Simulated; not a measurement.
**Run report: Bi, geometry relaxation**

The run: geometry relaxation of Bi (P6₃/mmc, 2 atoms in the cell). Method and program: DFT, PBE, plane waves, PAW.

The structure was built on a prototype by a generator; it need not be a known phase.

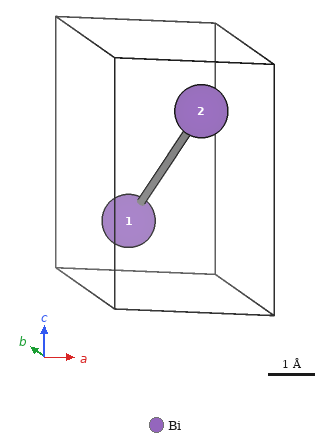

**Figure 1.** The starting structure (ball-and-stick view of the cell of the calculation, seen slightly off an axis; atoms are numbered from 1 in the order of the input). An atom can appear more than once, as a periodic image. Near neighbours in the periodic cell (some may lie outside the picture): Bi has 12 Bi at 3.55 to 3.57 Å.

Input file:
```yaml
crystal:
  lattice:
    - [3.5730967501, 0.0, 0.0]
    - [-1.786548375, 3.0943925557, 0.0]
    - [0.0, 0.0, 5.7884167351]
  atoms:
    - { symbol: Bi, position: [0.3333333333, 0.6666666667, 0.25] }
    - { symbol: Bi, position: [0.6666666667, 0.3333333333, 0.75] }
kpoints:
  mp_grid: { grid: [14, 14, 8] }
scf:
  occupations: { method: fermi_dirac, width: 0.3 }
  n_extra_bands: 0
  max_iter: 75
hamiltonian:
  xc: pbe
  pseudopotentials: { kind: paw }
output:
  forces: true
  stress: true
relax:
  f_tol: 0.005
  max_steps: 40
  cell: {}
```

Launched with:
```bash
dft run input.yaml --threads 1 --pin off --max-ram 3584MiB --backend cpu --events-out ev --progress --plain --runs-dir out
```

The program's output:
```
Error: inconsistent input (scf.n_extra_bands, scf.occupations.method): n_bands = 15 leaves no empty band above the 15 bands per channel that the deck's 30 electrons occupy, and the occupations search for the Fermi level (a smearing at a finite width, or tetrahedra): a level found among occupied bands alone can fill a metal as an insulator; raise scf.n_extra_bands until at least 16 bands are solved (omitted, it auto-derives to 21) (see scf.n_extra_bands in the input reference)
```

What the run reported:

- outcome: refused by the program
- space group (tolerance 0.01 Å): P6₃/mmc (194)
- hardware: 1 thread of Arm Neoverse V2, 24 GiB of memory available, shared host

This input holds a deliberate fault: too few bands (`scf.n_extra_bands` and `scf.occupations`). Smearing needs empty bands above the Fermi level. The program refused the input: “inconsistent input (scf.n_extra_bands, scf.occupations.method): n_bands = 15 leaves no empty band above the 15 bands per channel that the deck's 30 electrons occupy, and the occupations search for the Fermi level (a smearing at a finite width, or tetrahedra): a level found among occupied bands alone can fill a metal as an insulator …”

Timing: the run behind this (2 atoms in its input) lasted 0.05 s of wall time on one thread of Arm Neoverse V2. The machine was shared with other jobs. The program was a development build.
